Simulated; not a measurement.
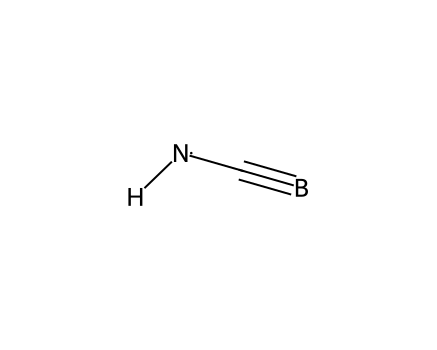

Simulated data, not a measurement (program: the program).

Skeletal drawing of a molecule. Charge 0, doublet.

Give its SMILES.

B#C[NH]

Give the formula, hydrogens included.

CHBN.

Timing: the PBE0-D4/def2-TZVP relaxation behind this (4 atoms in its input) took 37 s of wall time on 2 threads of Arm Neoverse V1. The host was shared with other jobs. The program was a development build.
